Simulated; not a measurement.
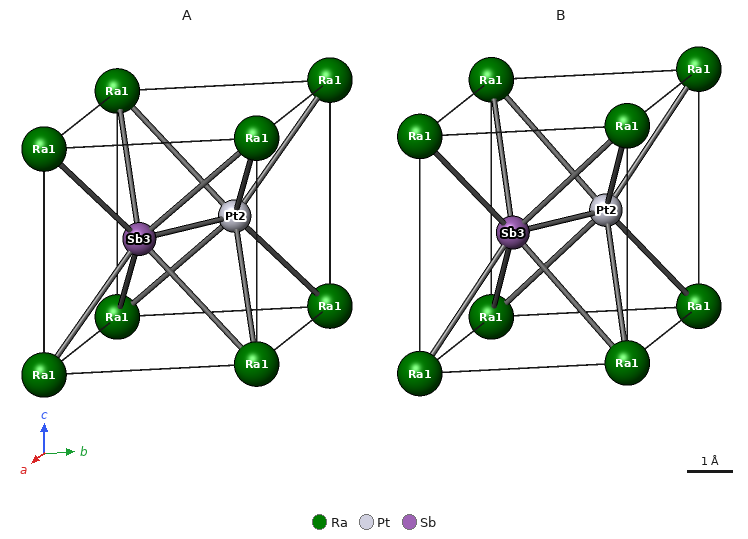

Two geometries of a crystal of RaSbPt (built on the BaSbPt-type type) (coarse preliminary run), drawn at one scale. One is the start of a relaxation, the other its converged end. Style: ball-and-stick. Shown: the cell of the calculation, slightly off an axis.

Theory: DFT PBE, scalar-relativistic, plane waves, PAW. (plane-wave cutoff 600 eV; k-point mesh 4 × 4 × 4; occupations gaussian; smearing width 0.05 eV; no spin polarisation; cell relaxed at fixed volume; force threshold 0.04 eV/Å; at most 40 steps)

### Which one is relaxed?

Structure B is the relaxed one. No atom moves by more than 0.005 Å relative to the cell. The drawn cell changes at constant volume: a = b 4.872 → 4.755 Å (−2.4 %), c 5.318 → 5.582 Å (+5.0 %). Some distances before and after: Pt2–Sb3 2.813 → 2.745 Å, Ra1–Sb3 3.871 → 3.915 Å, Ra1–Pt2 3.871 → 3.915 Å. The space group stays P-6m2 (No. 187). Over 1 accepted move (2 points after the start) the energy falls by 77.0 meV per cell of the calculation. All forces vanish by symmetry, so only the cell relaxes. The pressure goes from −5.79 to −5.17 GPa. At 1 point the geometry stayed and the basis and grid were re-selected for the new cell (energy shift of less than 0.05 meV per cell of the calculation at most each time). The run took roughly 28 core-seconds on a shared host.
